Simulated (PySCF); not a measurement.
# CaS at other levels of theory

Starting from one script, swap the method and compare what comes out for CaS.

The runs use PySCF 2.14.0; method and basis as typed in the scripts.

6 further runs of the same task are left out: 6 that didn't finish.

## (1) The starting structure

CaS: 2 atoms, charge 0, spin multiplicity 1.

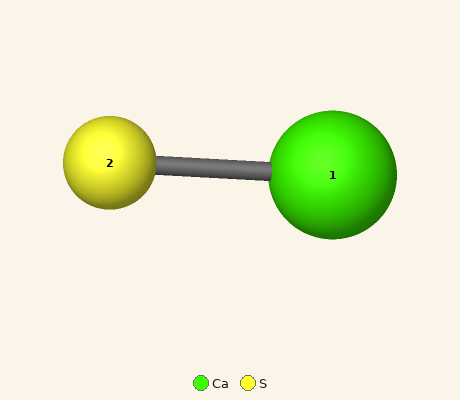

As it starts; calcium green, sulfur yellow; atoms are numbered from 1 in the order of the file.

## (2) Base script

input.py

```python
from pyscf import gto, scf

mol = gto.M(
    atom='Ca 0 0 0; S 0 0 2.395',
    basis='6-31g*',
    charge=0,
    spin=0,
    symmetry=True,
    verbose=4,
)
mf = scf.RHF(mol)
mf.kernel()
mf.analyze()
print('orbital energies (hartree):', mf.mo_energy[..., max(0, mol.nelec[1]-3):mol.nelec[0]+3].round(4))
```

Launch:

```console
$ OMP_NUM_THREADS=1 python input.py
```

What it wrote:

```text
PySCF version 2.14.0

[INPUT] verbose = 4
[INPUT] num. atoms = 2
[INPUT] num. electrons = 36
[INPUT] charge = 0
[INPUT] spin (= nelec alpha-beta = 2S) = 0
[INPUT] symmetry True subgroup None
[INPUT] Mole.unit = angstrom
[INPUT] Symbol           X                Y                Z      unit          X                Y                Z       unit  Magmom
[INPUT]  1 Ca     0.000000000000   0.000000000000   0.000000000000 AA    0.000000000000   0.000000000000   0.000000000000 Bohr   0.0
[INPUT]  2 S      0.000000000000   0.000000000000   2.395000000000 AA    0.000000000000   0.000000000000   4.525894068333 Bohr   0.0

nuclear repulsion = 70.7042620018372
point group symmetry = Coov
symmetry origin: [0.         0.         2.01150847]
symmetry axis x: [1. 0. 0.]
symmetry axis y: [0. 1. 0.]
symmetry axis z: [0. 0. 1.]
num. orbitals of irrep A1 = 18
num. orbitals of irrep E1x = 9
num. orbitals of irrep E1y = 9
num. orbitals of irrep E2x = 2
num. orbitals of irrep E2y = 2
number of shells = 18
number of NR pGTOs = 126
number of NR cGTOs = 40
basis = 6-31g*
ecp = {}

******** <class 'pyscf.scf.hf_symm.SymAdaptedRHF'> ********
method = SymAdaptedRHF
initial guess = minao
damping factor = 0
level_shift factor = 0
DIIS = <class 'pyscf.scf.diis.CDIIS'>
diis_start_cycle = 1
diis_space = 8
diis_damp = 0
SCF conv_tol = 1e-09
SCF conv_tol_grad = None
SCF max_cycles = 50
direct_scf = True
direct_scf_tol = 1e-13
Freeze 0 electrons in irreps []
    36 free electrons in irreps A1 E1x E1y E2x E2y
Set gradient conv threshold to 3.16228e-05
Initial guess from minao.
init E= -1074.15092660697
HOMO (E1y) = -0.327448081327306  LUMO (A1) = -0.127284829938772  gap/eV = 5.44672
cycle= 1 E= -1074.09315220109  delta_E= 0.0578  |g|= 0.447  |ddm|= 1.65
HOMO (E1y) = -0.127229048992254  LUMO (A1) = -0.0483072900093184  gap/eV = 2.14757
cycle= 2 E= -1074.08239649801  delta_E= 0.0108  |g|= 0.489  |ddm|= 1.47
HOMO (A1) = -0.256242235007136  LUMO (A1) = -0.0527989896321097  gap/eV = 5.53597
cycle= 3 E= -1074.19265475268  delta_E= -0.11  |g|= 0.0391  |ddm|= 0.746
HOMO (A1) = -0.259620582673793  LUMO (A1) = -0.0446952459433307  gap/eV = 5.84842
cycle= 4 E= -1074.19338369935  delta_E= -0.000729  |g|= 0.00753  |ddm|= 0.0777
HOMO (E1y) = -0.258541134318061  LUMO (A1) = -0.0445110347961044  gap/eV = 5.82406
cycle= 5 E= -1074.19345751596  delta_E= -7.38e-05  |g|= 0.00387  |ddm|= 0.0252
HOMO (E1y) = -0.25667820404827  LUMO (A1) = -0.0446804447581122  gap/eV = 5.76875
cycle= 6 E= -1074.19348575529  delta_E= -2.82e-05  |g|= 0.00205  |ddm|= 0.0153
HOMO (E1y) = -0.25542446180849  LUMO (A1) = -0.0451071446626587  gap/eV = 5.72303
cycle= 7 E= -1074.19349840019  delta_E= -1.26e-05  |g|= 0.000595  |ddm|= 0.0143
HOMO (E1y) = -0.25507834698047  LUMO (A1) = -0.0452259008755302  gap/eV = 5.71038
cycle= 8 E= -1074.19349972112  delta_E= -1.32e-06  |g|= 0.000104  |ddm|= 0.00577
HOMO (E1y) = -0.255060426002432  LUMO (A1) = -0.0452367343620959  gap/eV = 5.70959
cycle= 9 E= -1074.19349974974  delta_E= -2.86e-08  |g|= 2.08e-05  |ddm|= 0.000739
HOMO (E1y) = -0.255048922608574  LUMO (A1) = -0.0452404280618492  gap/eV = 5.70918
cycle= 10 E= -1074.19349975057  delta_E= -8.36e-10  |g|= 3.78e-06  |ddm|= 0.000146
HOMO (E1y) = -0.255047981518784  LUMO (A1) = -0.0452405342141551  gap/eV = 5.70915
Extra cycle  E= -1074.19349975059  delta_E= -1.84e-11  |g|= 1.54e-06  |ddm|= 1.85e-05
converged SCF energy = -1074.19349975059
**** SCF Summaries ****
Total Energy =                       -1074.193499750593219
Nuclear Repulsion Energy =              70.704262001837165
One-electron Energy =                -1619.441550151111187
Two-electron Energy =                  474.543788398680874
Two-electron Coulomb Energy =          534.909634783889942
DFT Exchange-Correlation Energy =      -60.365846385209068
HOMO-LUMO gap [eV] =                     5.709151438477079
Wave-function symmetry id = 0
occupancy for each irrep:     A1  E1x  E1y  E2x  E2y
                              10    4    4    0    0
**** MO energy ****
MO #1 (A1 #1), energy= -149.371220711107 occ= 2
MO #2 (A1 #2), energy= -91.7995759755526 occ= 2
MO #3 (A1 #3), energy= -16.8463703502965 occ= 2
MO #4 (E1x #1), energy= -13.6540309729387 occ= 2
MO #5 (E1y #1), energy= -13.6540309729387 occ= 2
MO #6 (A1 #4), energy= -13.6536038907797 occ= 2
MO #7 (A1 #5), energy= -8.81355035866936 occ= 2
MO #8 (A1 #6), energy= -6.49540028013019 occ= 2
MO #9 (E1x #2), energy= -6.49308700143019 occ= 2
MO #10 (E1y #2), energy= -6.49308700143019 occ= 2
MO #11 (A1 #7), energy= -2.27238153776076 occ= 2
MO #12 (E1x #3), energy= -1.37123987636967 occ= 2
MO #13 (E1y #3), energy= -1.37123987636967 occ= 2
MO #14 (A1 #8), energy= -1.36911266557974 occ= 2
MO #15 (A1 #9), energy= -0.749635531055349 occ= 2
MO #16 (A1 #10), energy= -0.259316250696813 occ= 2
MO #17 (E1x #4), energy= -0.255047981518784 occ= 2
MO #18 (E1y #4), energy= -0.255047981518784 occ= 2
MO #19 (A1 #11), energy= -0.0452405342141551 occ= 0
MO #20 (E1x #5), energy= 0.0294220591262613 occ= 0
MO #21 (E1y #5), energy= 0.0294220591262613 occ= 0
MO #22 (A1 #12), energy= 0.0723991670036568 occ= 0
MO #23 (A1 #13), energy= 0.110299678929408 occ= 0
MO #24 (E1x #6), energy= 0.188337992230746 occ= 0
MO #25 (E1y #6), energy= 0.188337992230746 occ= 0
MO #26 (A1 #14), energy= 0.233991106114591 occ= 0
MO #27 (E2x #1), energy= 0.296325462297065 occ= 0
MO #28 (E2y #1), energy= 0.296325462297065 occ= 0
MO #29 (E1x #7), energy= 0.337671623437495 occ= 0
MO #30 (E1y #7), energy= 0.337671623437495 occ= 0
MO #31 (A1 #15), energy= 0.530040541990759 occ= 0
MO #32 (E1x #8), energy= 0.682110541936572 occ= 0
MO #33 (E1y #8), energy= 0.682110541936572 occ= 0
MO #34 (A1 #16), energy= 0.698130867013838 occ= 0
MO #35 (A1 #17), energy= 0.767369998172387 occ= 0
MO #36 (E2x #2), energy= 1.19151964296205 occ= 0
MO #37 (E2y #2), energy= 1.19151964296205 occ= 0
MO #38 (E1x #9), energy= 1.22849706078264 occ= 0
MO #39 (E1y #9), energy= 1.22849706078264 occ= 0
MO #40 (A1 #18), energy= 1.3700861943814 occ= 0
 ** Mulliken pop on meta-lowdin orthogonal AOs  **
 ** Mulliken pop  **
pop of  0 Ca 1s           2.00000
pop of  0 Ca 2s           1.99999
pop of  0 Ca 3s           1.99977
pop of  0 Ca 4s           0.54535
pop of  0 Ca 5s           0.00908
pop of  0 Ca 2px          2.00000
pop of  0 Ca 2py          2.00000
pop of  0 Ca 2pz          2.00000
pop of  0 Ca 3px          1.99956
pop of  0 Ca 3py          1.99956
pop of  0 Ca 3pz          1.99871
pop of  0 Ca 4px          0.05650
pop of  0 Ca 4py          0.05650
pop of  0 Ca 4pz          0.00445
pop of  0 Ca 5px          0.00010
pop of  0 Ca 5py          0.00010
pop of  0 Ca 5pz          0.00333
pop of  0 Ca 3dxy         0.00000
pop of  0 Ca 3dyz         0.02392
pop of  0 Ca 3dz^2        0.01559
pop of  0 Ca 3dxz         0.02392
pop of  0 Ca 3dx2-y2      0.00000
pop of  1 S 1s            2.00000
pop of  1 S 2s            1.99999
pop of  1 S 3s            1.93946
pop of  1 S 4s            0.00579
pop of  1 S 2px           2.00000
pop of  1 S 2py           2.00000
pop of  1 S 2pz           1.99998
pop of  1 S 3px           1.89811
pop of  1 S 3py           1.89811
pop of  1 S 3pz           1.47350
pop of  1 S 4px           0.01880
pop of  1 S 4py           0.01880
pop of  1 S 4pz           0.00214
pop of  1 S 3dxy          0.00000
pop of  1 S 3dyz          0.00301
pop of  1 S 3dz^2         0.00290
pop of  1 S 3dxz          0.00301
pop of  1 S 3dx2-y2       0.00000
 ** Mulliken atomic charges  **
charge of    0Ca =      1.26358
charge of    1S =     -1.26358
Dipole moment(X, Y, Z, Debye):  0.00000,  0.00000, -12.71145
orbital energies (hartree): [-0.2593 -0.255  -0.255  -0.0452  0.0294  0.0294]
```

It took 1.4 s on 1 thread of Intel Xeon Platinum 8488C, shared host; peak memory 0.12 GiB.

Base result: E(SCF) = -1074.193500 Eh, 10 cycles, μ = 12.71 D.

The bond length is a typed value, not an optimised one.

(Part 1 of 3 ends here.)
